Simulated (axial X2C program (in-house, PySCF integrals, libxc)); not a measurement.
## Relativistic diatomic calculation for RaP⁺

System: RaP⁺, single determinant with M_S = 1 and |Λ| = 0.
Method: PBE0, spin-free X2C-1e, Ra dyall-v3z, P dyall-v3z (cores contracted) (axial X2C program (in-house, PySCF integrals, libxc)).

## Input file
```
{"zs": [88, 15], "q": 1, "bas": ["dyall-v3z", "dyall-v3z"], "levels": ["PBE0", "HF", "PBE", "PW91"], "cc": false, "r0": 2.75, "npts": 10, "nst": 2, "ntry": 6}
```

The line is the task of a batch: nuclear charges, charge, bases, the levels to run, a first guess of the distance and further settings. This report covers PBE0 without spin-orbit coupling. The log is that of the reference distance 3.024 Å, started from orbitals converged before.

Hardware: 1 thread of Arm Neoverse N1, 90 GiB of memory available, shared host.

The run was one of a batch that the task file lists, launched with:
```bash
python <driver script> task.json out
```

## Log
```
spin-free X2C-1e  PBE0
basis functions 216  fitting functions 1204  grid points 5086
iter        total energy     max residual
   1     -25323.398883107     9.81e-06
   2     -25323.398883111     5.99e-06
   3     -25323.398883113     2.80e-06
converged
one-electron -34908.10278284  Coulomb 9824.38235029  exact exchange -115.88756204  xc functional -354.78094091  nuclear repulsion 230.99005239
```

## The points of the curve

| R (Å) | E (hartree) | dipole (D; origin at the first atom, positive when the second is positive) | highest filled (eV) | lowest empty (eV) |
| --- | --- | --- | --- | --- |
| 2.631 | −25323.376153 | −3.37 | −9.34 | −7.13 |
| 2.752 | −25323.389562 | −3.80 | −9.29 | −6.86 |
| 2.843 | −25323.395259 | −4.08 | −9.23 | −6.68 |
| 2.933 | −25323.398144 | −4.32 | −9.17 | −6.52 |
| 3.024 | −25323.398883 | −4.51 | −9.11 | −6.37 |
| 3.130 | −25323.397742 | −4.69 | −9.03 | −6.37 |
| 3.236 | −25323.395067 | −4.80 | −8.94 | −6.42 |
| 3.372 | −25323.390210 | −4.80 | −8.83 | −6.47 |
| 3.538 | −25323.383250 | −4.52 | −8.70 | −6.51 |
| 3.780 | −25323.373327 | −3.54 | −8.58 | −6.53 |

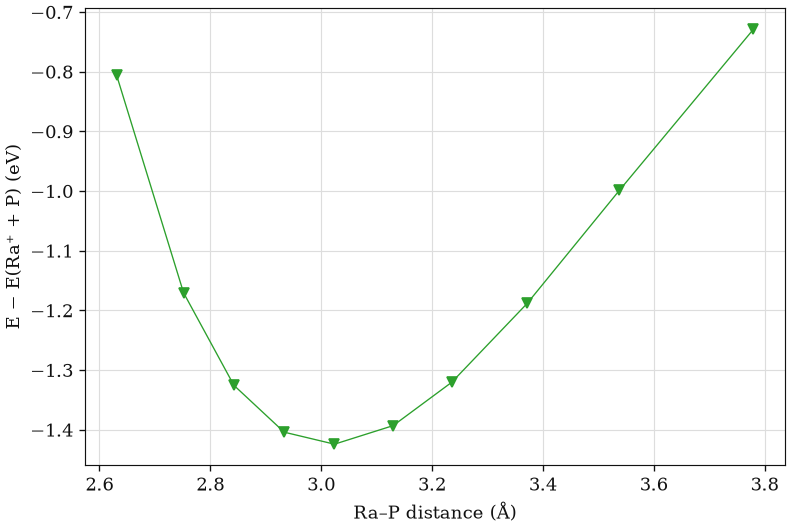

Figure 1. Energy at 10 bond lengths, for one set of occupations held fixed; the line joins the points. A polynomial of degree 6 through 9 points gives rₑ = 3.016 Å, ωₑ = 233.1 cm⁻¹, ωₑxₑ = 0.74 cm⁻¹ and Bₑ = 0.06803 cm⁻¹. The minimum lies 1.42 eV below Ra⁺ + P, each computed as one determinant at the same level.

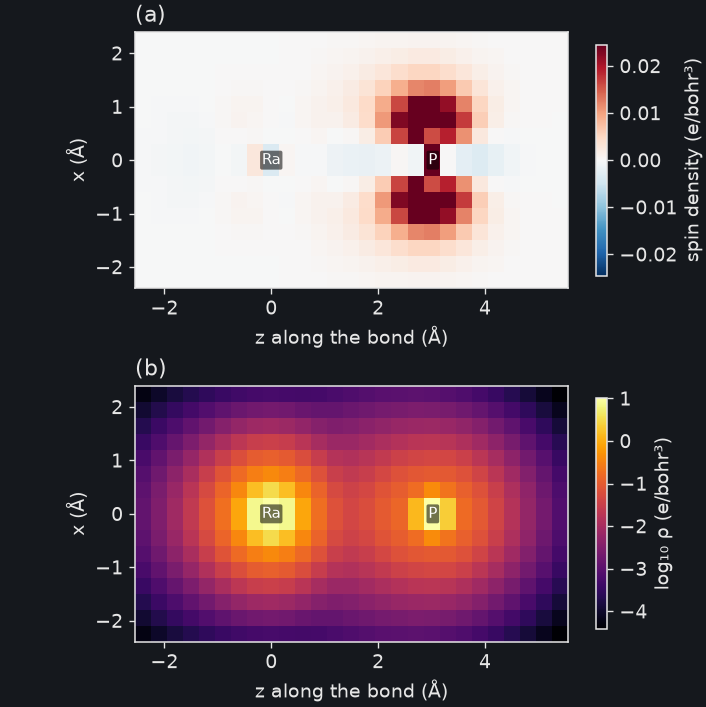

Figure 2. (a) spin density; (b) electron density on a logarithmic scale, in a plane that holds the axis, at 3.02 Å, on points 0.3 Å apart (one half computed, the other mirrored); the structure near the nuclei is finer than these points.

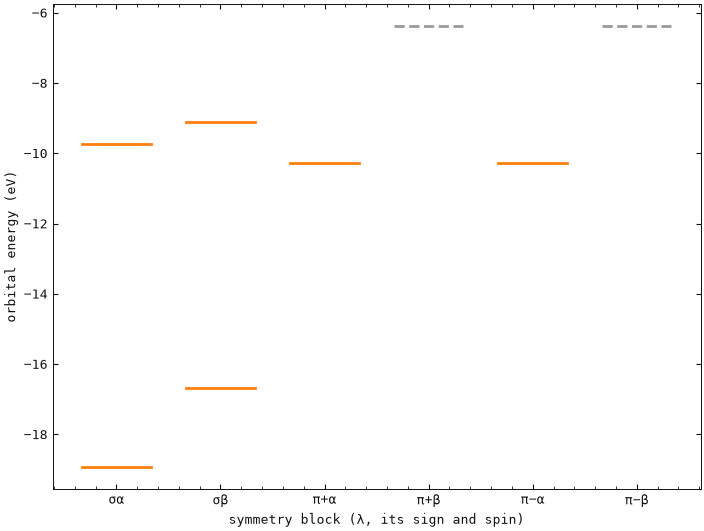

Figure 3. Orbital energies near the frontier at 3.02 Å, filled (solid) and empty (dashed); a label such as π−α means λ = −1 and α spin. The highest filled orbital (σβ; 70 % P p, 14 % Ra s) lies at −9.11 eV, the lowest empty one (π−β; 64 % P p, 30 % Ra d) at −6.37 eV.

## Key numbers

```
                    quantity                 value
                     outcome             converged
              bond length rₑ               3.016 Å
                          ωₑ            233.1 cm⁻¹
       energy at the minimum  −25323.39889 hartree
   depth below the fragments               1.42 eV
largest ⟨S²⟩ along the curve                  2.30
                   wall time                  14 s
                 peak memory              0.48 GiB
```

## Notes

⟨S²⟩ reaches 2.30 where a pure state of this multiplicity has 2.00, so the determinant is spin-contaminated.
